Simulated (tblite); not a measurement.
# Geometry relaxation of C6H10OSSi (part 1 of 2)

System: C6H10OSSi.
Method: GFN2-xTB geometry optimisation, gas phase (tblite 0.8.0).

It belongs to a series of runs on one base structure; here: ring closed by a new C-C bond.

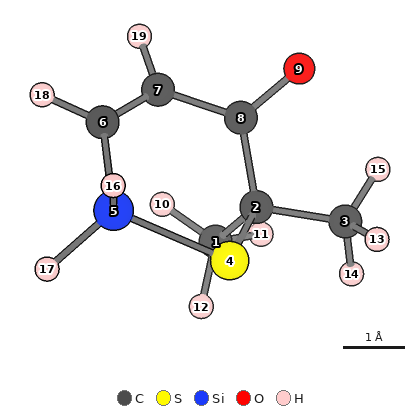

*The starting structure (ball-and-stick view, seen at a tilt; atoms are numbered from 1 in the order of the input).*

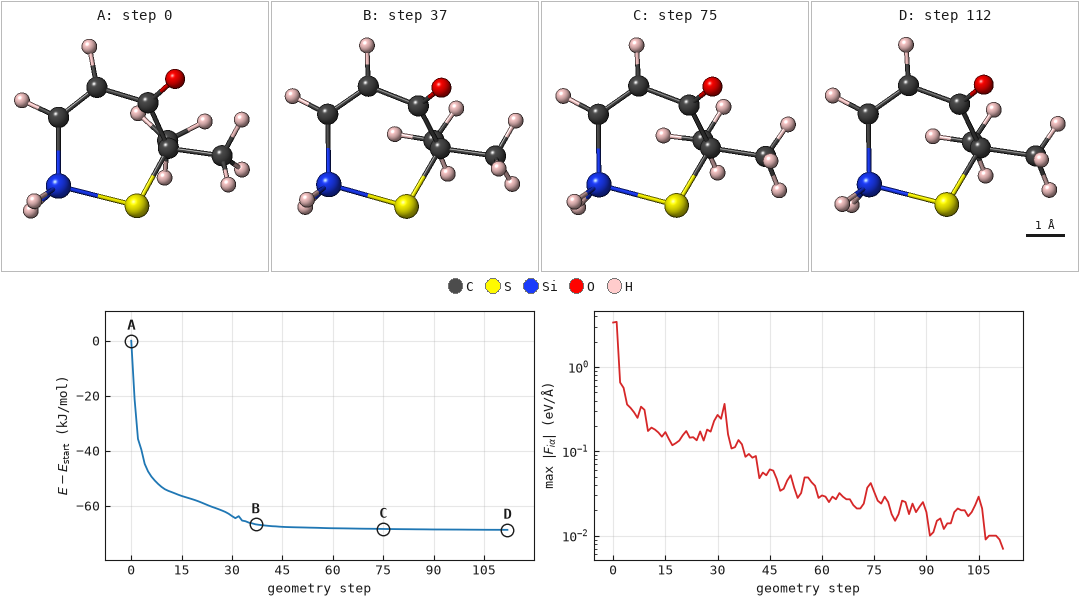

*Frames of the relaxation (ball-and-stick view, seen on its broad side) above the curves, on which the letters mark them (steps are counted from 0).*

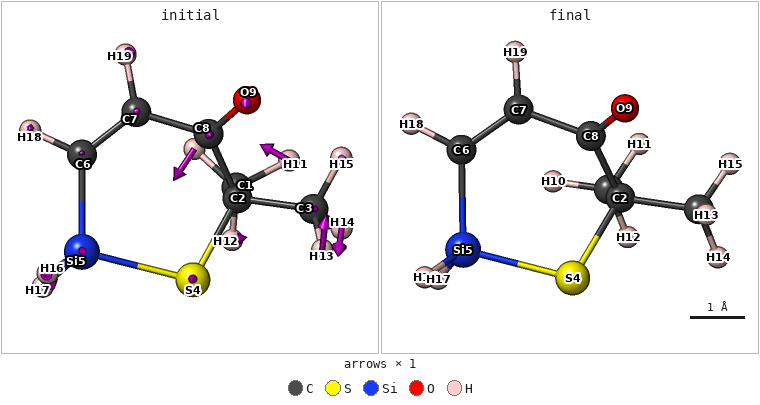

*Before (left) and after (right) the relaxation, at one scale (ball-and-stick view, seen on its broad side). The pink arrows give the displacements, at true length.*

The energy falls by 68.7 kJ/mol in 112 geometry steps. The largest force component goes from 3.4 to 0.007 eV/Å. The largest move after the best rigid fit is that of H10, 0.73 Å. Largest moves by element: H 0.73 Å, O 0.27 Å, C 0.15 Å, S 0.15 Å, Si 0.14 Å. Among the contacts that change: C1–H11 1.139 → 1.090 Å, C8–O9 1.258 → 1.210 Å, C2–S4 1.815 → 1.862 Å, Si5–C6 1.833 → 1.878 Å. Among the angles that change: S4–C2–C8 112.5° → 105.1°, H16–Si5–H17 107.2° → 113.5°, H10–C1–H12 114.1° → 108.7°. (Atoms are counted from 1 in the order of the input.)

The input and output of the run follow.

Input:
```
{"job": {"kind": "relax", "xc": "GFN2-xTB", "basis": "xTB"}, "charge": 0, "multiplicity": 1}
C     -1.356500     0.124600     0.992500
C     -0.737100    -0.164100    -0.338400
C     -1.853900    -0.310500    -1.316800
S      0.123100    -1.762400    -0.376800
Si     2.019400    -1.347300     0.546500
C      2.075700     0.481900     0.646300
C      1.269000     1.323400     0.076100
C      0.145300     0.971100    -0.759800
O     -0.094000     1.591600    -1.827100
H     -0.727300     0.822600     1.580900
H     -2.313300     0.697900     0.762500
H     -1.578900    -0.832000     1.511400
H     -1.721400    -1.111100    -2.049100
H     -2.752500    -0.596100    -0.729300
H     -2.124400     0.656900    -1.834200
H      3.121700    -1.857500    -0.286200
H      2.147300    -1.974300     1.871500
H      2.882600     0.894500     1.261100
H      1.465500     2.400000     0.261300
```

The first line tells a small driver script what to run in tblite; the rest is the geometry in Å.

Launch command:
```bash
OMP_NUM_THREADS=1 python <driver script> task.json out
```

Log:
```
step      E/eV     max force
  0    -733.34138    3.715
  1    -733.56239    4.116
  2    -733.71120    0.767
  3    -733.75142    0.881
  4    -733.80513    0.483
  5    -733.83356    0.351
  6    -733.85311    0.309
  7    -733.86798    0.303
  8    -733.88081    0.373
  9    -733.89183    0.354
 10    -733.90069    0.212
 11    -733.90672    0.198
 12    -733.91148    0.195
 13    -733.91642    0.215
 14    -733.92149    0.208
 15    -733.92608    0.208
 16    -733.93006    0.146
 17    -733.93386    0.129
 18    -733.93774    0.139
 19    -733.94183    0.141
 20    -733.94638    0.172
 21    -733.95144    0.208
 22    -733.95672    0.180
 23    -733.96204    0.163
 24    -733.96695    0.164
 25    -733.97137    0.176
 26    -733.97601    0.188
 27    -733.98097    0.205
 28    -733.98633    0.180
 29    -733.99316    0.237
 30    -734.00198    0.298
 31    -734.00988    0.255
 32    -734.00224    0.485
 33    -734.01885    0.188
 34    -734.02133    0.120
 35    -734.02655    0.149
 36    -734.02943    0.171
 37    -734.03297    0.156
 38    -734.03484    0.093
 39    -734.03629    0.103
 40    -734.03774    0.107
 41    -734.03900    0.103
 42    -734.04014    0.061
 43    -734.04067    0.070
 44    -734.04176    0.072
 45    -734.04254    0.062
 46    -734.04317    0.067
 47    -734.04357    0.050
 48    -734.04395    0.041
 49    -734.04427    0.036
 50    -734.04455    0.057
 51    -734.04483    0.062
 52    -734.04514    0.041
 53    -734.04551    0.034
 54    -734.04576    0.044
 55    -734.04604    0.063
 56    -734.04640    0.062
 57    -734.04684    0.053
 58    -734.04724    0.045
 59    -734.04755    0.035
 60    -734.04777    0.039
 61    -734.04794    0.030
 62    -734.04810    0.028
 63    -734.04826    0.036
 64    -734.04844    0.038
 65    -734.04865    0.041
 66    -734.04887    0.032
 67    -734.04910    0.029
 68    -734.04931    0.037
 69    -734.04949    0.033
 70    -734.04963    0.026
 71    -734.04973    0.026
 72    -734.04985    0.027
 73    -734.05001    0.043
 74    -734.05025    0.049
 75    -734.05049    0.040
 76    -734.05066    0.028
 77    -734.05078    0.027
 78    -734.05092    0.033
 79    -734.05107    0.029
 80    -734.05120    0.023
 81    -734.05131    0.019
 82    -734.05140    0.025
 83    -734.05152    0.028
 84    -734.05167    0.026
 85    -734.05180    0.020
 86    -734.05189    0.025
 87    -734.05198    0.020
 88    -734.05212    0.029
 89    -734.05229    0.033
 90    -734.05243    0.022
 91    -734.05250    0.015
 92    -734.05254    0.013
 93    -734.05258    0.019
 94    -734.05265    0.020
 95    -734.05272    0.016
 96    -734.05277    0.017
 97    -734.05282    0.017
 98    -734.05289    0.021
 99    -734.05299    0.026
100    -734.05311    0.022
101    -734.05320    0.020
102    -734.05327    0.019
103    -734.05334    0.020
104    -734.05343    0.032
105    -734.05353    0.030
106    -734.05360    0.027
107    -734.05363    0.014
108    -734.05365    0.011
109    -734.05368    0.012
110    -734.05372    0.013
111    -734.05375    0.010
112    -734.05377    0.009
```

Trajectory as extended XYZ (Å, eV, eV/Å), 25 of the 113 frames kept, from step=0 to step=112:
```
19
Properties=species:S:1:pos:R:3:forces:R:3 step=0 energy=-733.34138
C    -1.3565    0.1246    0.9925   -0.9230   1.0380   0.9320
C    -0.7371   -0.1641   -0.3384    0.0410   0.2610  -0.5350
C    -1.8539   -0.3105   -1.3168   -2.4110   0.0640  -0.8350
S     0.1231   -1.7624   -0.3768    0.7820  -0.6270   0.1980
Si    2.0194   -1.3473    0.5465    0.2050  -1.2740  -0.1550
C     2.0757    0.4819    0.6463    1.8150  -0.4270   1.4490
C     1.2690    1.3234    0.0761   -0.5240   2.2830   0.0440
C     0.1453    0.9711   -0.7598   -0.5200   1.4960  -3.3610
O    -0.0940    1.5916   -1.8271    0.7180  -1.1970   2.5580
H    -0.7273    0.8226    1.5809   -0.2890  -0.7530   0.0940
H    -2.3133    0.6979    0.7625    1.0010  -0.7120   0.7340
H    -1.5789   -0.8320    1.5114    0.0770   0.9030  -0.0960
H    -1.7214   -1.1111   -2.0491    0.2500   0.4010  -0.0590
H    -2.7525   -0.5961   -0.7293    0.2880  -0.0470  -0.5750
H    -2.1244    0.6569   -1.8342    0.5480  -1.0240   0.4300
H     3.1217   -1.8575   -0.2862   -0.2790   0.0960  -0.0020
H     2.1473   -1.9743    1.8715   -0.1900   0.1510  -0.1130
H     2.8826    0.8945    1.2611   -0.1920  -0.1260  -0.1700
H     1.4655    2.4000    0.2613   -0.3960  -0.5060  -0.5370
19
Properties=species:S:1:pos:R:3:forces:R:3 step=5 energy=-733.83356
C    -1.3564    0.1560    0.9978   -0.0220   0.0800   0.1300
C    -0.7679   -0.1527   -0.3718    0.3270  -0.1040   0.0750
C    -1.9271   -0.3317   -1.3374    0.0060  -0.0020  -0.0450
S     0.1574   -1.7923   -0.3668   -0.1650   0.2020  -0.0230
Si    2.0382   -1.3854    0.5450    0.0530   0.2200   0.0510
C     2.1064    0.4843    0.6833    0.1330   0.1260   0.1370
C     1.2735    1.3451    0.1045   -0.0440   0.0930  -0.1860
C     0.1604    0.9839   -0.8115   -0.1290  -0.1240   0.1530
O    -0.0687    1.6141   -1.8170    0.2020   0.0540   0.0460
H    -0.7254    0.7781    1.6211    0.2340  -0.0240   0.0720
H    -2.2916    0.6801    0.8325   -0.0780   0.2110   0.1750
H    -1.5803   -0.7636    1.5218   -0.0160  -0.1710   0.1240
H    -1.7068   -1.0874   -2.0805   -0.0170  -0.0310  -0.1430
H    -2.8007   -0.6252   -0.7628   -0.1080  -0.1350  -0.2840
H    -2.1050    0.6178   -1.8351   -0.1370  -0.0100  -0.0860
H     3.1134   -1.8621   -0.3066    0.0190  -0.0620  -0.1310
H     2.1259   -1.9706    1.8769   -0.0850  -0.0310   0.0670
H     2.9095    0.9010    1.2821   -0.0510  -0.0580   0.0160
H     1.4354    2.4200    0.2170   -0.1210  -0.2350  -0.1490
19
Properties=species:S:1:pos:R:3:forces:R:3 step=9 energy=-733.89183
C    -1.3527    0.1654    1.0203    0.0190  -0.0890   0.0210
C    -0.7713   -0.1572   -0.3663   -0.3100   0.1640   0.0450
C    -1.9333   -0.3428   -1.3514    0.0330   0.0390  -0.0530
S     0.1530   -1.7698   -0.3619    0.1160  -0.0010   0.0620
Si    2.0533   -1.3633    0.5513   -0.0550  -0.0920  -0.0170
C     2.1183    0.5034    0.7023    0.0300  -0.0980  -0.0240
C     1.2767    1.3361    0.0959    0.0250  -0.0710   0.1050
C     0.1590    0.9723   -0.8051    0.0060  -0.0160  -0.0210
O    -0.0303    1.6255   -1.8061   -0.0990  -0.1670  -0.0070
H    -0.6820    0.7546    1.6459    0.0460  -0.0770  -0.1040
H    -2.2873    0.7143    0.8920    0.1710   0.0710   0.0580
H    -1.5825   -0.7605    1.5433   -0.0110  -0.0240  -0.0080
H    -1.7036   -1.0812   -2.1157    0.0960   0.0250   0.0290
H    -2.8338   -0.6623   -0.8281    0.1260  -0.0370  -0.0590
H    -2.1256    0.6042   -1.8510   -0.0480   0.0410   0.0060
H     3.1046   -1.8715   -0.3331   -0.1370   0.0550   0.0660
H     2.1006   -1.9721    1.8847   -0.0270   0.0460  -0.0980
H     2.9217    0.9061    1.3027   -0.0170   0.1320   0.0220
H     1.4054    2.4079    0.1729    0.0360   0.1000  -0.0210
19
Properties=species:S:1:pos:R:3:forces:R:3 step=14 energy=-733.92149
C    -1.3482    0.1556    1.0366   -0.0200   0.0370   0.0470
C    -0.8036   -0.1426   -0.3584    0.1020  -0.1340   0.0160
C    -1.9357   -0.3360   -1.3705    0.0130  -0.0090   0.0330
S     0.1529   -1.7509   -0.3528   -0.1310  -0.0460  -0.0670
Si    2.0448   -1.3587    0.5552   -0.0190   0.0970   0.0190
C     2.1324    0.5059    0.7113   -0.1420   0.1490  -0.0330
C     1.2762    1.3274    0.1055   -0.0350   0.0230  -0.0970
C     0.1513    0.9598   -0.7952    0.0220  -0.0130  -0.0050
O    -0.0317    1.5866   -1.8129    0.0490   0.0090  -0.0750
H    -0.6344    0.7147    1.6373    0.0900  -0.0800   0.0430
H    -2.2504    0.7577    0.9477   -0.0160   0.0110   0.0120
H    -1.5926   -0.7694    1.5552   -0.0500   0.0190  -0.0480
H    -1.6614   -1.0649   -2.1310    0.0700   0.1130   0.0040
H    -2.8310   -0.6989   -0.8729    0.0190  -0.0070   0.0210
H    -2.1511    0.6122   -1.8623    0.0000  -0.0390   0.0450
H     3.0722   -1.8675   -0.3394    0.0240  -0.0190  -0.0350
H     2.0795   -1.9678    1.8765   -0.0010  -0.0460   0.0920
H     2.9197    0.9399    1.3152   -0.0100  -0.0170  -0.0390
H     1.4012    2.4063    0.1474    0.0360  -0.0480   0.0670
19
Properties=species:S:1:pos:R:3:forces:R:3 step=19 energy=-733.94183
C    -1.3376    0.1533    1.0530    0.0610  -0.0360  -0.0430
C    -0.8097   -0.1490   -0.3487    0.0760   0.0790  -0.0340
C    -1.9300   -0.3327   -1.3693    0.0070  -0.0040   0.0010
S     0.1303   -1.7612   -0.3572    0.0860   0.0340   0.0830
Si    2.0231   -1.3416    0.5652   -0.0320  -0.0820   0.0060
C     2.1097    0.5268    0.7154    0.0450  -0.1340   0.0050
C     1.2622    1.3383    0.0901    0.0150   0.0500   0.0480
C     0.1469    0.9479   -0.8066    0.0110   0.0670  -0.0250
O    -0.0218    1.5451   -1.8450    0.0190  -0.0450  -0.0360
H    -0.5708    0.6468    1.6477   -0.0560  -0.0340   0.0820
H    -2.2143    0.7977    0.9951    0.0920   0.0340  -0.0340
H    -1.6246   -0.7702    1.5490   -0.0450  -0.0290  -0.0040
H    -1.5996   -1.0146   -2.1473   -0.0620  -0.0330  -0.0570
H    -2.8194   -0.7355   -0.8958    0.0050  -0.0730   0.0080
H    -2.1702    0.6137   -1.8478   -0.0140   0.0850   0.0970
H     3.0408   -1.8619   -0.3447   -0.0400   0.0470   0.0580
H     2.0615   -1.9708    1.8868   -0.0090   0.0570  -0.0540
H     2.9058    0.9662    1.3061   -0.0690  -0.0470  -0.0290
H     1.4079    2.4108    0.1467   -0.0890   0.0670  -0.0720
19
Properties=species:S:1:pos:R:3:forces:R:3 step=23 energy=-733.96204
C    -1.3128    0.1433    1.0668   -0.0280  -0.0090  -0.0450
C    -0.7986   -0.1419   -0.3434   -0.0110  -0.1060  -0.0400
C    -1.9175   -0.3313   -1.3651   -0.0470   0.0440  -0.0210
S     0.1236   -1.7689   -0.3429   -0.1450   0.0420  -0.0610
Si    1.9932   -1.3395    0.5778    0.0560   0.0870  -0.0060
C     2.0775    0.5284    0.7105    0.0240   0.1470  -0.0560
C     1.2517    1.3588    0.0780   -0.0420  -0.0380  -0.0100
C     0.1534    0.9497   -0.8274   -0.0050  -0.0590   0.0270
O     0.0039    1.4980   -1.8950    0.0060  -0.0240   0.0240
H    -0.5211    0.5596    1.6898   -0.0820  -0.0430   0.0060
H    -2.1439    0.8474    1.0267    0.0890   0.0450  -0.0290
H    -1.6738   -0.7748    1.5302    0.0180   0.0330  -0.0840
H    -1.5625   -0.9607   -2.1796   -0.0650   0.0440   0.0210
H    -2.7935   -0.7936   -0.9187    0.0720  -0.0490   0.0490
H    -2.1947    0.6312   -1.7900   -0.0490   0.0370   0.0560
H     3.0023   -1.8433   -0.3351    0.1300  -0.0320  -0.0440
H     2.0406   -1.9601    1.8920    0.0030  -0.0070   0.1190
H     2.8738    0.9715    1.2892    0.0780  -0.0410   0.1330
H     1.3882    2.4356    0.1287   -0.0030  -0.0710  -0.0410
19
Properties=species:S:1:pos:R:3:forces:R:3 step=28 energy=-733.98633
C    -1.2913    0.1331    1.0686   -0.0170   0.0110  -0.0260
C    -0.7967   -0.1491   -0.3470    0.1120   0.0090   0.0080
C    -1.9202   -0.3188   -1.3610   -0.0160  -0.0220   0.0530
S     0.0990   -1.7780   -0.3407    0.1710  -0.0150   0.0100
Si    1.9756   -1.3204    0.5884    0.0160  -0.0370  -0.0180
C     2.0643    0.5555    0.7032    0.0460  -0.1350   0.1090
C     1.2332    1.3728    0.0623    0.1240  -0.0450   0.0060
C     0.1588    0.9247   -0.8517    0.0690   0.0390   0.0300
O     0.0354    1.4315   -1.9430   -0.0260  -0.0410   0.0170
H    -0.4849    0.4359    1.7361    0.0330  -0.0280  -0.1050
H    -2.0340    0.9275    1.0513   -0.0630   0.0020  -0.0110
H    -1.7361   -0.7722    1.4764   -0.1210   0.0480  -0.0240
H    -1.5462   -0.8740   -2.2189   -0.0420   0.1000  -0.0420
H    -2.7418   -0.8781   -0.9283   -0.0930   0.0170   0.0350
H    -2.2508    0.6611   -1.6990   -0.1280  -0.0590   0.0230
H     2.9941   -1.8272   -0.3272   -0.0030   0.0180   0.0840
H     2.0146   -1.9358    1.9205   -0.0020   0.1020  -0.1220
H     2.8572    0.9703    1.3133   -0.0520   0.0790  -0.0280
H     1.3600    2.4504    0.0891   -0.0090  -0.0410   0.0010
19
Properties=species:S:1:pos:R:3:forces:R:3 step=33 energy=-734.01885
C    -1.2826    0.1284    1.0509    0.0180  -0.0470  -0.0010
C    -0.7770   -0.1622   -0.3547   -0.0400  -0.0240  -0.0450
C    -1.9348   -0.3101   -1.3343   -0.0150  -0.0190  -0.0370
S     0.1234   -1.7995   -0.3503   -0.0770   0.1590  -0.0630
Si    1.9793   -1.3079    0.5879    0.0390   0.0080   0.0120
C     2.0680    0.5609    0.7228   -0.0330   0.0600  -0.0550
C     1.2530    1.3631    0.0430   -0.0380  -0.0270  -0.0150
C     0.1895    0.8908   -0.8734   -0.0150   0.0130  -0.0200
O     0.0636    1.3641   -1.9790    0.0630   0.0340  -0.0230
H    -0.4647    0.3030    1.7468    0.0000   0.0250  -0.0110
H    -1.9366    1.0019    1.0432    0.0470  -0.0780  -0.0020
H    -1.8422   -0.7402    1.3913   -0.0860   0.0730   0.0810
H    -1.5785   -0.7423   -2.2656   -0.0180  -0.0520   0.0010
H    -2.7009   -0.9508   -0.9063   -0.0010  -0.0180  -0.0680
H    -2.3580    0.6650   -1.5725   -0.0100  -0.0150   0.1220
H     3.0204   -1.8110   -0.2912    0.0790  -0.0400  -0.0170
H     1.9944   -1.8742    1.9285    0.0120  -0.0670   0.0910
H     2.8390    0.9846    1.3523   -0.0330   0.0740  -0.0150
H     1.3349    2.4456    0.0530    0.1090  -0.0590   0.0650
19
Properties=species:S:1:pos:R:3:forces:R:3 step=37 energy=-734.03297
C    -1.2767    0.1190    1.0480   -0.0410   0.0450   0.0200
C    -0.7804   -0.1644   -0.3630   -0.0320   0.0430   0.0200
C    -1.9456   -0.3119   -1.3332   -0.0280   0.0140   0.0090
S     0.1290   -1.7798   -0.3671    0.1210  -0.0860  -0.0480
Si    1.9883   -1.3044    0.5937    0.0120  -0.0230   0.0380
C     2.0676    0.5666    0.7252    0.0170  -0.0500   0.0000
C     1.2524    1.3556    0.0334   -0.0240   0.0170   0.0190
C     0.1949    0.8820   -0.8873   -0.0540   0.0450  -0.0320
O     0.0894    1.3431   -2.0006    0.0030  -0.0240   0.0050
H    -0.4510    0.2508    1.7468   -0.0770  -0.0320  -0.0300
H    -1.8878    1.0203    1.0486    0.0210   0.0520   0.0080
H    -1.9006   -0.7108    1.3810    0.0980   0.0370   0.0170
H    -1.5909   -0.6994   -2.2867   -0.0560   0.0450   0.0510
H    -2.6897   -0.9893   -0.9217    0.0360  -0.0410  -0.0560
H    -2.4044    0.6620   -1.5011    0.0140  -0.0390  -0.0150
H     3.0398   -1.8127   -0.2788   -0.0170  -0.0060   0.0500
H     1.9862   -1.8644    1.9442    0.0070  -0.0350  -0.0330
H     2.8218    1.0123    1.3611   -0.0190   0.0070  -0.0290
H     1.3479    2.4347    0.0500    0.0200   0.0330   0.0060
19
Properties=species:S:1:pos:R:3:forces:R:3 step=42 energy=-734.04014
C    -1.2738    0.1227    1.0455    0.0240  -0.0050   0.0210
C    -0.7817   -0.1647   -0.3666   -0.0160   0.0180   0.0080
C    -1.9556   -0.3115   -1.3252    0.0010  -0.0120  -0.0210
S     0.1508   -1.7782   -0.3897   -0.0180   0.0480  -0.0150
Si    1.9925   -1.3021    0.6056   -0.0220  -0.0050  -0.0050
C     2.0603    0.5695    0.7238   -0.0180   0.0050   0.0150
C     1.2458    1.3566    0.0277   -0.0040   0.0050   0.0010
C     0.1937    0.8791   -0.8992    0.0150  -0.0450  -0.0020
O     0.1098    1.3150   -2.0240   -0.0350  -0.0010   0.0200
H    -0.4500    0.1918    1.7523    0.0070   0.0480  -0.0010
H    -1.8348    1.0582    1.0597    0.0370  -0.0480   0.0030
H    -1.9305   -0.6837    1.3687    0.0040   0.0340  -0.0210
H    -1.6082   -0.6429   -2.2997    0.0220   0.0270  -0.0210
H    -2.6684   -1.0386   -0.9448    0.0170   0.0090   0.0090
H    -2.4446    0.6544   -1.4438   -0.0260  -0.0440   0.0020
H     3.0493   -1.8139   -0.2558    0.0140  -0.0130   0.0390
H     1.9782   -1.8652    1.9536   -0.0020  -0.0300  -0.0140
H     2.8045    1.0279    1.3615    0.0240  -0.0170  -0.0110
H     1.3531    2.4348    0.0429   -0.0240   0.0260  -0.0070
```

The GFN2-xTB geometry optimisation behind this (19 atoms in its input) took 2.9 s of wall time on one thread of Intel Xeon at 2.5 GHz, with a peak memory of 0.18 GiB. The host was shared, so the time is rough.
